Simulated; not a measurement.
# Molecular dynamics of BN2H5ClF (part 3 of 5)

The same run, continued: BN2H5ClF; RHF/def2-SVP. It belongs to a series of runs on one base structure; here: dynamics from the highest image of the converged band.

Geometry of the input (Å):
```
B  0.0310  0.0661  0.1016
N  -0.0143  0.0537  1.6435
H  -0.8821  -0.3231  1.9944
H  0.7665  -0.4072  2.0832
N  1.2373  -0.1226  -0.5607
H  2.0888  0.2314  -0.1740
H  1.2309  -0.0750  -1.5609
F  -1.1435  -0.1038  -0.4598
Cl 0.0536  2.7411  0.7937
H  0.0131  1.1017  1.8103
```

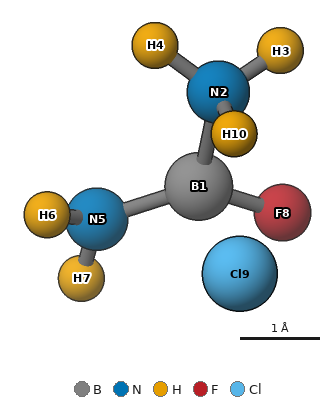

Figure 1. The geometry at step 46 of the log (ball-and-stick view, seen at a tilt; atoms are numbered from 1 in the order of the input).

## Trajectory as extended XYZ, continued
```
10
Properties=species:S:1:pos:R:3:forces:R:3 step=11 time_fs=5.5 energy=-18918.55512 temperature=54.4
B     0.0323    0.0564    0.0968   -0.1268  -0.1230   0.0890
N    -0.0219    0.0451    1.6346    1.0926   0.5471  -0.4414
H    -0.8701   -0.3466    1.9826   -0.4399  -0.1156   0.3431
H     0.7955   -0.3735    2.0542   -0.2434  -0.1454   0.0578
N     1.2526   -0.1224   -0.5530   -1.0698  -0.3101   0.4886
H     2.1006    0.2471   -0.2113    0.5464   0.2837   0.3676
H     1.2147   -0.1222   -1.5353    0.0893   0.0184  -1.0459
F    -1.1558   -0.1090   -0.4565    0.4845   0.0001  -0.0081
Cl    0.0551    2.7505    0.7967    0.0448  -0.0577   0.0305
H     0.0348    1.1095    1.7639   -0.3775  -0.0974   0.1188
10
Properties=species:S:1:pos:R:3:forces:R:3 step=14 time_fs=7.0 energy=-18918.53258 temperature=33.3
B     0.0320    0.0533    0.0959   -0.1002  -0.1260   0.0260
N    -0.0225    0.0441    1.6314    1.2445   0.5099  -0.5337
H    -0.8618   -0.3474    1.9848   -0.7150  -0.2437   0.4147
H     0.7952   -0.3724    2.0499   -0.1738  -0.1172   0.0848
N     1.2558   -0.1224   -0.5520   -1.4484  -0.4347   0.8802
H     2.0983    0.2515   -0.2188    0.8273   0.4185   0.5053
H     1.2152   -0.1345   -1.5251    0.0764   0.0031  -1.5776
F    -1.1581   -0.1104   -0.4556    0.5537  -0.0103  -0.0148
Cl    0.0556    2.7531    0.7975    0.0379  -0.0690   0.0232
H     0.0239    1.1039    1.7547   -0.3025   0.0695   0.1919
10
Properties=species:S:1:pos:R:3:forces:R:3 step=16 time_fs=8.0 energy=-18918.56091 temperature=59.8
B     0.0316    0.0511    0.0954   -0.1024  -0.1167  -0.0158
N    -0.0219    0.0438    1.6289    0.7550   0.2865  -0.3617
H    -0.8645   -0.3507    1.9911   -0.4074  -0.1119   0.2352
H     0.7928   -0.3731    2.0479   -0.0644  -0.1049   0.1219
N     1.2567   -0.1228   -0.5506   -1.0537  -0.2858   0.2972
H     2.1063    0.2592   -0.2179    0.3843   0.2347   0.3299
H     1.2164   -0.1426   -1.5365    0.1067   0.0219  -0.8283
F    -1.1594   -0.1113   -0.4550    0.5695  -0.0192  -0.0248
Cl    0.0559    2.7547    0.7981    0.0286  -0.0690   0.0214
H     0.0129    1.1007    1.7507   -0.2163   0.1644   0.2252
10
Properties=species:S:1:pos:R:3:forces:R:3 step=19 time_fs=9.5 energy=-18918.56306 temperature=61.9
B     0.0310    0.0476    0.0946   -0.1121  -0.0942  -0.0677
N    -0.0200    0.0437    1.6246   -0.2617  -0.0929   0.0979
H    -0.8741   -0.3569    2.0039    0.3204   0.1954  -0.1759
H     0.7884   -0.3759    2.0473    0.0829  -0.0612   0.1572
N     1.2568   -0.1238   -0.5482   -0.1140   0.0382  -0.9007
H     2.1230    0.2740   -0.2116   -0.5759  -0.1864  -0.0571
H     1.2203   -0.1542   -1.5648    0.1516   0.0895   0.7413
F    -1.1607   -0.1127   -0.4541    0.5544  -0.0339  -0.0489
Cl    0.0564    2.7571    0.7990    0.0104  -0.0649   0.0276
H    -0.0071    1.0990    1.7488   -0.0560   0.2104   0.2263
10
Properties=species:S:1:pos:R:3:forces:R:3 step=22 time_fs=11.0 energy=-18918.53193 temperature=32.7
B     0.0301    0.0439    0.0936   -0.0824  -0.0710  -0.1019
N    -0.0186    0.0435    1.6205   -0.7725  -0.2090   0.5087
H    -0.8775   -0.3592    2.0132    0.6626   0.3103  -0.4270
H     0.7855   -0.3800    2.0499    0.0973   0.0463   0.1150
N     1.2568   -0.1246   -0.5472    0.3390   0.1787  -1.3909
H     2.1283    0.2852   -0.2061   -0.9988  -0.3898  -0.2334
H     1.2273   -0.1639   -1.5787    0.1420   0.1377   1.4108
F    -1.1613   -0.1142   -0.4533    0.5075  -0.0500  -0.0821
Cl    0.0569    2.7596    0.7999   -0.0088  -0.0665   0.0445
H    -0.0284    1.1015    1.7517    0.1141   0.1133   0.1563
10
Properties=species:S:1:pos:R:3:forces:R:3 step=24 time_fs=12.0 energy=-18918.54688 temperature=46.7
B     0.0294    0.0414    0.0929   -0.0277  -0.0572  -0.1160
N    -0.0182    0.0432    1.6182   -0.6610  -0.0877   0.6460
H    -0.8723   -0.3572    2.0147    0.5134   0.2096  -0.4144
H     0.7848   -0.3823    2.0531    0.0390   0.1398   0.0480
N     1.2569   -0.1251   -0.5477    0.1596   0.1105  -1.1472
H     2.1204    0.2883   -0.2050   -0.7954  -0.3118  -0.1587
H     1.2337   -0.1688   -1.5721    0.1099   0.1324   1.1113
F    -1.1615   -0.1152   -0.4528    0.4647  -0.0620  -0.1071
Cl    0.0573    2.7611    0.8005   -0.0201  -0.0734   0.0593
H    -0.0414    1.1048    1.7556    0.2178  -0.0003   0.0790
10
Properties=species:S:1:pos:R:3:forces:R:3 step=27 time_fs=13.5 energy=-18918.56781 temperature=66.2
B     0.0283    0.0375    0.0916    0.0829  -0.0346  -0.1281
N    -0.0184    0.0427    1.6156   -0.0181   0.3072   0.5945
H    -0.8568   -0.3511    2.0099   -0.1548  -0.1412  -0.1592
H     0.7841   -0.3830    2.0585   -0.0478   0.2467  -0.0502
N     1.2573   -0.1257   -0.5497   -0.6679  -0.1793  -0.0581
H     2.0962    0.2881   -0.2055    0.0681   0.0705   0.1863
H     1.2452   -0.1739   -1.5451    0.0496   0.0618  -0.2740
F    -1.1612   -0.1168   -0.4522    0.3860  -0.0826  -0.1444
Cl    0.0578    2.7635    0.8014   -0.0319  -0.0888   0.0802
H    -0.0568    1.1092    1.7625    0.3338  -0.1596  -0.0472
10
Properties=species:S:1:pos:R:3:forces:R:3 step=30 time_fs=15.0 energy=-18918.53047 temperature=31.3
B     0.0274    0.0335    0.0900    0.1664  -0.0009  -0.1291
N    -0.0186    0.0426    1.6138    0.5207   0.6644   0.4072
H    -0.8445   -0.3481    2.0018   -0.7685  -0.4496   0.1158
H     0.7826   -0.3786    2.0630   -0.0253   0.2460  -0.0751
N     1.2566   -0.1265   -0.5518   -1.3559  -0.4291   0.9805
H     2.0732    0.2894   -0.2019    0.8212   0.4169   0.4925
H     1.2577   -0.1777   -1.5239    0.0133  -0.0150  -1.5694
F    -1.1605   -0.1184   -0.4518    0.2879  -0.1064  -0.1771
Cl    0.0583    2.7657    0.8024   -0.0343  -0.0993   0.0924
H    -0.0651    1.1104    1.7685    0.3745  -0.2269  -0.1376
10
Properties=species:S:1:pos:R:3:forces:R:3 step=32 time_fs=16.0 energy=-18918.53873 temperature=39.1
B     0.0270    0.0308    0.0888    0.1793   0.0308  -0.1188
N    -0.0184    0.0432    1.6130    0.4293   0.6773   0.3758
H    -0.8446   -0.3510    1.9974   -0.7550  -0.4432   0.1280
H     0.7813   -0.3727    2.0651    0.0558   0.1811  -0.0424
N     1.2551   -0.1274   -0.5525   -1.2094  -0.3988   0.9023
H     2.0667    0.2948   -0.1942    0.7672   0.3772   0.4452
H     1.2663   -0.1803   -1.5266    0.0006  -0.0037  -1.4275
F    -1.1599   -0.1196   -0.4516    0.2108  -0.1238  -0.1961
Cl    0.0586    2.7672    0.8031   -0.0300  -0.0979   0.0933
H    -0.0662    1.1086    1.7710    0.3514  -0.1990  -0.1597
10
Properties=species:S:1:pos:R:3:forces:R:3 step=35 time_fs=17.5 energy=-18918.57831 temperature=76.3
B     0.0267    0.0269    0.0869    0.1361   0.0884  -0.0782
N    -0.0176    0.0447    1.6123   -0.2810   0.3059   0.5015
H    -0.8568   -0.3626    1.9925   -0.1130  -0.1131  -0.0966
H     0.7806   -0.3609    2.0677    0.1834   0.0404   0.0310
N     1.2514   -0.1292   -0.5526   -0.1733  -0.0865  -0.1676
H     2.0688    0.3086   -0.1755   -0.0187  -0.0522   0.0218
H     1.2791   -0.1840   -1.5529   -0.0501   0.1002   0.0584
F    -1.1587   -0.1215   -0.4515    0.0857  -0.1505  -0.2208
Cl    0.0590    2.7694    0.8042   -0.0157  -0.0845   0.0847
H    -0.0618    1.1026    1.7719    0.2466  -0.0482  -0.1342
10
Properties=species:S:1:pos:R:3:forces:R:3 step=38 time_fs=19.0 energy=-18918.54956 temperature=49.4
B     0.0266    0.0232    0.0847    0.0669   0.1424  -0.0095
N    -0.0172    0.0468    1.6124   -0.8352  -0.2210   0.5994
H    -0.8715   -0.3765    1.9856    0.5583   0.2601  -0.2863
H     0.7837   -0.3482    2.0708    0.1740  -0.0630   0.0450
N     1.2474   -0.1312   -0.5528    0.8104   0.2136  -1.0063
H     2.0707    0.3214   -0.1563   -0.7065  -0.4505  -0.3860
H     1.2908   -0.1856   -1.5784   -0.1270   0.1849   1.2828
F    -1.1574   -0.1236   -0.4516   -0.0319  -0.1745  -0.2409
Cl    0.0594    2.7715    0.8054    0.0042  -0.0696   0.0704
H    -0.0522    1.0957    1.7700    0.0867   0.1777  -0.0686
10
Properties=species:S:1:pos:R:3:forces:R:3 step=41 time_fs=20.5 energy=-18918.54671 temperature=46.7
B     0.0267    0.0197    0.0826    0.0280   0.1728   0.0739
N    -0.0180    0.0485    1.6134   -0.6326  -0.4864   0.4849
H    -0.8751   -0.3853    1.9730    0.6563   0.3640  -0.2035
H     0.7901   -0.3366    2.0747   -0.0051  -0.0912  -0.0286
N     1.2446   -0.1328   -0.5545    0.9539   0.2453  -0.9103
H     2.0586    0.3251   -0.1448   -0.6589  -0.4686  -0.4403
H     1.2998   -0.1834   -1.5784   -0.1591   0.1801   1.2367
F    -1.1562   -0.1258   -0.4521   -0.1256  -0.1922  -0.2554
Cl    0.0599    2.7736    0.8065    0.0246  -0.0652   0.0600
H    -0.0407    1.0925    1.7666   -0.0814   0.3414  -0.0174
10
Properties=species:S:1:pos:R:3:forces:R:3 step=43 time_fs=21.5 energy=-18918.56919 temperature=67.7
B     0.0267    0.0176    0.0812    0.0238   0.1753   0.1318
N    -0.0192    0.0493    1.6145   -0.1149  -0.3834   0.2697
H    -0.8698   -0.3870    1.9620    0.3518   0.2433   0.0018
H     0.7947   -0.3300    2.0771   -0.1468  -0.0921  -0.0879
N     1.2435   -0.1337   -0.5565    0.5391   0.0964  -0.3262
H     2.0426    0.3219   -0.1423   -0.2066  -0.2503  -0.2507
H     1.3039   -0.1798   -1.5636   -0.1339   0.1313   0.4755
F    -1.1554   -0.1274   -0.4525   -0.1716  -0.1987  -0.2611
Cl    0.0602    2.7750    0.8074    0.0361  -0.0697   0.0590
H    -0.0338    1.0942    1.7641   -0.1771   0.3480  -0.0117
10
Properties=species:S:1:pos:R:3:forces:R:3 step=46 time_fs=23.0 energy=-18918.54956 temperature=49.1
B     0.0269    0.0147    0.0794    0.0178   0.1576   0.2223
N    -0.0208    0.0500    1.6164    0.7856   0.1185  -0.1786
H    -0.8570   -0.3858    1.9465   -0.3715  -0.0926   0.3853
H     0.7986   -0.3218    2.0791   -0.2485  -0.1158  -0.1147
N     1.2425   -0.1350   -0.5596   -0.3933  -0.2479   0.8664
H     2.0169    0.3138   -0.1421    0.7064   0.2212   0.1934
H     1.3079   -0.1721   -1.5363   -0.0501   0.0432  -1.1345
F    -1.1545   -0.1301   -0.4534   -0.2184  -0.1996  -0.2637
Cl    0.0607    2.7770    0.8086    0.0479  -0.0830   0.0681
H    -0.0268    1.1027    1.7599   -0.2759   0.1983  -0.0441
10
Properties=species:S:1:pos:R:3:forces:R:3 step=49 time_fs=24.5 energy=-18918.52593 temperature=26.9
B     0.0271    0.0122    0.0781   -0.0339   0.1295   0.3216
N    -0.0214    0.0509    1.6180    1.0212   0.5654  -0.5074
H    -0.8517   -0.3863    1.9388   -0.6897  -0.2404   0.5557
H     0.7975   -0.3162    2.0788   -0.1460  -0.1798  -0.0348
N     1.2409   -0.1367   -0.5615   -0.6334  -0.3606   1.1249
H     2.0054    0.3099   -0.1383    1.0150   0.3719   0.3383
H     1.3107   -0.1634   -1.5315   -0.0305   0.0285  -1.5351
F    -1.1538   -0.1329   -0.4546   -0.2481  -0.1912  -0.2607
Cl    0.0612    2.7789    0.8099    0.0508  -0.0931   0.0858
H    -0.0256    1.1154    1.7549   -0.3053  -0.0303  -0.0885
10
Properties=species:S:1:pos:R:3:forces:R:3 step=51 time_fs=25.5 energy=-18918.55294 temperature=52.1
B     0.0272    0.0106    0.0775   -0.0969   0.1114   0.3852
N    -0.0209    0.0519    1.6187    0.5973   0.6006  -0.5389
H    -0.8559   -0.3894    1.9402   -0.4257  -0.0978   0.4549
H     0.7949   -0.3145    2.0780   -0.0088  -0.2203   0.0492
N     1.2393   -0.1381   -0.5618   -0.1227  -0.1734   0.4929
H     2.0095    0.3116   -0.1319    0.6440   0.1555   0.1184
H     1.3122   -0.1573   -1.5461   -0.0917   0.0571  -0.7010
F    -1.1535   -0.1349   -0.4556   -0.2606  -0.1818  -0.2557
Cl    0.0615    2.7802    0.8108    0.0472  -0.0937   0.0974
H    -0.0285    1.1238    1.7505   -0.2821  -0.1576  -0.1023
10
Properties=species:S:1:pos:R:3:forces:R:3 step=54 time_fs=27.0 energy=-18918.55626 temperature=55.4
B     0.0271    0.0084    0.0774   -0.1892   0.0833   0.4412
N    -0.0195    0.0542    1.6191   -0.3478   0.3243  -0.3646
H    -0.8682   -0.3948    1.9496    0.2991   0.2815   0.1342
H     0.7911   -0.3158    2.0780    0.1325  -0.2072   0.1253
N     1.2370   -0.1403   -0.5619    0.9498   0.2695  -0.6132
H     2.0251    0.3157   -0.1212   -0.2208  -0.3248  -0.3716
H     1.3125   -0.1470   -1.5770   -0.2062   0.0807   0.8651
F    -1.1533   -0.1381   -0.4573   -0.2610  -0.1642  -0.2408
Cl    0.0621    2.7821    0.8122    0.0345  -0.0882   0.1068
H    -0.0376    1.1334    1.7421   -0.1909  -0.2550  -0.0825
10
Properties=species:S:1:pos:R:3:forces:R:3 step=57 time_fs=28.5 energy=-18918.53526 temperature=35.9
B     0.0267    0.0065    0.0781   -0.2092   0.0452   0.4099
N    -0.0187    0.0570    1.6189   -0.7975  -0.0385  -0.1329
H    -0.8746   -0.3944    1.9621    0.7029   0.4856  -0.1059
H     0.7899   -0.3215    2.0804    0.0671  -0.0582   0.0674
N     1.2360   -0.1421   -0.5627    1.3957   0.5062  -0.9509
H     2.0368    0.3133   -0.1181   -0.6514  -0.5426  -0.5912
H     1.3085   -0.1350   -1.5911   -0.2392   0.0565   1.4316
F    -1.1533   -0.1415   -0.4593   -0.2290  -0.1441  -0.2127
Cl    0.0626    2.7839    0.8136    0.0159  -0.0825   0.1027
H    -0.0508    1.1377    1.7320   -0.0552  -0.2276  -0.0181
10
Properties=species:S:1:pos:R:3:forces:R:3 step=59 time_fs=29.5 energy=-18918.55785 temperature=57.3
B     0.0262    0.0052    0.0790   -0.1650   0.0122   0.3363
N    -0.0187    0.0589    1.6186   -0.6593  -0.1927  -0.0534
H    -0.8711   -0.3887    1.9695    0.6031   0.4253  -0.1334
H     0.7899   -0.3261    2.0829   -0.0500   0.0884  -0.0223
N     1.2365   -0.1430   -0.5641    1.1263   0.4458  -0.6340
H     2.0374    0.3056   -0.1228   -0.5105  -0.4488  -0.4862
H     1.3030   -0.1264   -1.5841   -0.2031   0.0317   1.0479
F    -1.1535   -0.1439   -0.4608   -0.1882  -0.1298  -0.1861
Cl    0.0630    2.7851    0.8146    0.0024  -0.0813   0.0935
H    -0.0604    1.1377    1.7250    0.0444  -0.1509   0.0377
10
Properties=species:S:1:pos:R:3:forces:R:3 step=62 time_fs=31.0 energy=-18918.58555 temperature=83.3
B     0.0252    0.0033    0.0809   -0.0417  -0.0412   0.1777
N    -0.0196    0.0614    1.6182   -0.0299  -0.1911  -0.1391
H    -0.8562   -0.3732    1.9785   -0.0222   0.0842   0.0228
H     0.7889   -0.3311    2.0860   -0.1609   0.2739  -0.1283
N     1.2386   -0.1437   -0.5668    0.0614   0.0620   0.4484
H     2.0307    0.2868   -0.1376    0.2320  -0.0293  -0.0256
H     1.2914   -0.1128   -1.5579   -0.1036   0.0203  -0.4098
F    -1.1540   -0.1476   -0.4631   -0.1036  -0.1070  -0.1372
Cl    0.0636    2.7868    0.8161   -0.0170  -0.0830   0.0765
H    -0.0738    1.1355    1.7153    0.1854   0.0113   0.1146
10
Properties=species:S:1:pos:R:3:forces:R:3 step=65 time_fs=32.5 energy=-18918.55234 temperature=52.4
B     0.0241    0.0013    0.0832    0.0769  -0.0837   0.0204
N    -0.0205    0.0637    1.6174    0.4628  -0.0177  -0.3517
H    -0.8420   -0.3559    1.9881   -0.6919  -0.2806   0.2248
H     0.7847   -0.3304    2.0865   -0.0601   0.3197  -0.1110
N     1.2408   -0.1443   -0.5689   -0.9288  -0.3257   1.2477
H     2.0290    0.2673   -0.1530    0.9328   0.3515   0.4046
H     1.2775   -0.0987   -1.5402   -0.0444   0.0418  -1.5692
F    -1.1546   -0.1513   -0.4656   -0.0074  -0.0829  -0.0848
Cl    0.0642    2.7885    0.8177   -0.0327  -0.0821   0.0642
H    -0.0832    1.1335    1.7080    0.2929   0.1598   0.1551
10
Properties=species:S:1:pos:R:3:forces:R:3 step=68 time_fs=34.0 energy=-18918.57474 temperature=73.4
B     0.0232   -0.0009    0.0855    0.1335  -0.1055  -0.0904
N    -0.0207    0.0659    1.6162    0.1428   0.0289  -0.3383
H    -0.8415   -0.3440    2.0021   -0.6589  -0.2914   0.1485
H     0.7795   -0.3231    2.0849    0.1955   0.2218   0.0134
N     1.2416   -0.1453   -0.5692   -0.8189  -0.1970   0.6325
H     2.0457    0.2545   -0.1606    0.6685   0.2445   0.3036
H     1.2625   -0.0838   -1.5528   -0.0452   0.0082  -0.8376
F    -1.1552   -0.1552   -0.4682    0.0809  -0.0586  -0.0368
Cl    0.0647    2.7901    0.8194   -0.0428  -0.0713   0.0634
H    -0.0864    1.1348    1.7040    0.3446   0.2204   0.1417
10
Properties=species:S:1:pos:R:3:forces:R:3 step=70 time_fs=35.0 energy=-18918.59228 temperature=89.9
B     0.0227   -0.0024    0.0870    0.1387  -0.1111  -0.1365
N    -0.0208    0.0674    1.6151   -0.4042  -0.0456  -0.1303
H    -0.8491   -0.3396    2.0133   -0.2365  -0.1052  -0.0708
H     0.7780   -0.3154    2.0837    0.3304   0.1299   0.0910
N     1.2415   -0.1462   -0.5687   -0.2601   0.1254  -0.1690
H     2.0653    0.2491   -0.1618    0.0359  -0.0298   0.0069
H     1.2519   -0.0738   -1.5726   -0.0331  -0.0583   0.2450
F    -1.1555   -0.1578   -0.4700    0.1330  -0.0429  -0.0085
Cl    0.0651    2.7912    0.8205   -0.0453  -0.0596   0.0698
H    -0.0845    1.1382    1.7030    0.3412   0.1972   0.1023
10
Properties=species:S:1:pos:R:3:forces:R:3 step=73 time_fs=36.5 energy=-18918.56519 temperature=64.6
B     0.0222   -0.0049    0.0890    0.1315  -0.1168  -0.1765
N    -0.0214    0.0696    1.6134   -0.9709  -0.1522   0.3044
H    -0.8633   -0.3343    2.0281    0.4303   0.1805  -0.3921
H     0.7816   -0.3017    2.0837    0.2970   0.0474   0.0918
N     1.2410   -0.1473   -0.5684    0.4423   0.5208  -0.9366
H     2.0935    0.2397   -0.1644   -0.7982  -0.3561  -0.3544
H     1.2357   -0.0599   -1.5954    0.0240  -0.1523   1.3384
F    -1.1559   -0.1618   -0.4727    0.2073  -0.0209   0.0293
Cl    0.0656    2.7927    0.8222   -0.0420  -0.0425   0.0867
H    -0.0756    1.1466    1.7032    0.2786   0.0919   0.0090
10
Properties=species:S:1:pos:R:3:forces:R:3 step=76 time_fs=38.0 energy=-18918.56962 temperature=68.8
B     0.0220   -0.0077    0.0906    0.1407  -0.1287  -0.1915
N    -0.0235    0.0715    1.6120   -0.7225  -0.0818   0.5865
H    -0.8690   -0.3254    2.0349    0.6006   0.2308  -0.4430
H     0.7912   -0.2869    2.0854   -0.0023   0.0418  -0.0431
N     1.2412   -0.1477   -0.5695    0.3653   0.5164  -0.7966
H     2.1057    0.2233   -0.1739   -0.8819  -0.3426  -0.3396
H     1.2199   -0.0493   -1.5914    0.0886  -0.1667   1.1569
F    -1.1560   -0.1658   -0.4753    0.2832  -0.0012   0.0630
Cl    0.0660    2.7943    0.8239   -0.0305  -0.0329   0.1070
H    -0.0608    1.1570    1.7036    0.1589  -0.0349  -0.0996
10
Properties=species:S:1:pos:R:3:forces:R:3 step=78 time_fs=39.0 energy=-18918.59360 temperature=91.3
B     0.0220   -0.0096    0.0914    0.1555  -0.1400  -0.1885
N    -0.0255    0.0728    1.6116   -0.1671   0.1035   0.5601
H    -0.8659   -0.3168    2.0343    0.3594   0.1077  -0.2874
H     0.7980   -0.2765    2.0862   -0.2178   0.0339  -0.1344
N     1.2416   -0.1475   -0.5709   -0.1514   0.2742  -0.2274
H     2.1034    0.2082   -0.1844   -0.4593  -0.1467  -0.1108
H     1.2104   -0.0441   -1.5747    0.1076  -0.1138   0.3481
F    -1.1560   -0.1684   -0.4770    0.3340   0.0105   0.0841
Cl    0.0664    2.7953    0.8251   -0.0192  -0.0312   0.1193
H    -0.0489    1.1637    1.7027    0.0585  -0.0982  -0.1631
```

Timing: the run behind this (10 atoms in its input) took 3.6 min (wall time) on 2 threads of Arm Neoverse V1, with a peak memory of 0.19 GiB. The command was `dft run input.yaml --threads 2 --pin off --max-ram 3072MiB --backend cpu --events-out ev --progress --plain --runs-dir out`. The host was shared, so the time is rough. The program was a development build.
